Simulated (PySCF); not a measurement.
```yaml
atoms:
  - { symbol: O, position_ang: [-3.0751, -0.1892, -0.2058] }
  - { symbol: C, position_ang: [-1.9180, -0.8622, -0.3018] }
  - { symbol: C, position_ang: [-0.6360, -0.3628, -0.1184] }
  - { symbol: C, position_ang: [0.4920, -1.2223, -0.2575] }
  - { symbol: C, position_ang: [1.7723, -0.7655, -0.0849] }
  - { symbol: C, position_ang: [2.0210, 0.5679, 0.2352] }
  - { symbol: C, position_ang: [0.9522, 1.4454, 0.3816] }
  - { symbol: C, position_ang: [-0.3259, 0.9859, 0.2093] }
  - { symbol: F, position_ang: [-1.3569, 1.8720, 0.3602] }
  - { symbol: H, position_ang: [-2.9142, 0.7390, 0.0189] }
  - { symbol: H, position_ang: [-2.0643, -1.9015, -0.5521] }
  - { symbol: H, position_ang: [0.3069, -2.2561, -0.5054] }
  - { symbol: H, position_ang: [2.6017, -1.4474, -0.1987] }
  - { symbol: H, position_ang: [3.0305, 0.9210, 0.3692] }
  - { symbol: H, position_ang: [1.1096, 2.4839, 0.6285] }
```

Geometry: GFN2-xTB.

Level of theory: UKS B3LYP, pcH-1 on C F H O, non-relativistic, mean-field spin-orbit, GIAO (PySCF).

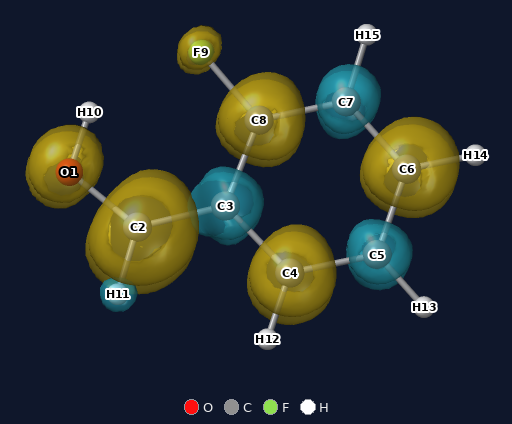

C$_{7}$H$_{6}$FO (SMILES O[CH]c1ccccc1F) (doublet). Isosurfaces of the spin density at +0.02 (yellow) and −0.02 e/Å³ (cyan), seen across its widest extent.

Which atoms carry the spin?

Answer. The unpaired spin (1 electron) lies mostly on C2 (about 0.4), C6 (about 0.2), O1 (about 0.1), C4 (about 0.1) and C8 (about 0.1), in electrons by Hirshfeld's partition.

Run time: the PySCF run behind this (15 atoms in its input) took 66 s of wall time on one thread of Arm Neoverse V2, with a peak memory of 0.97 GiB. The host was shared with other jobs.
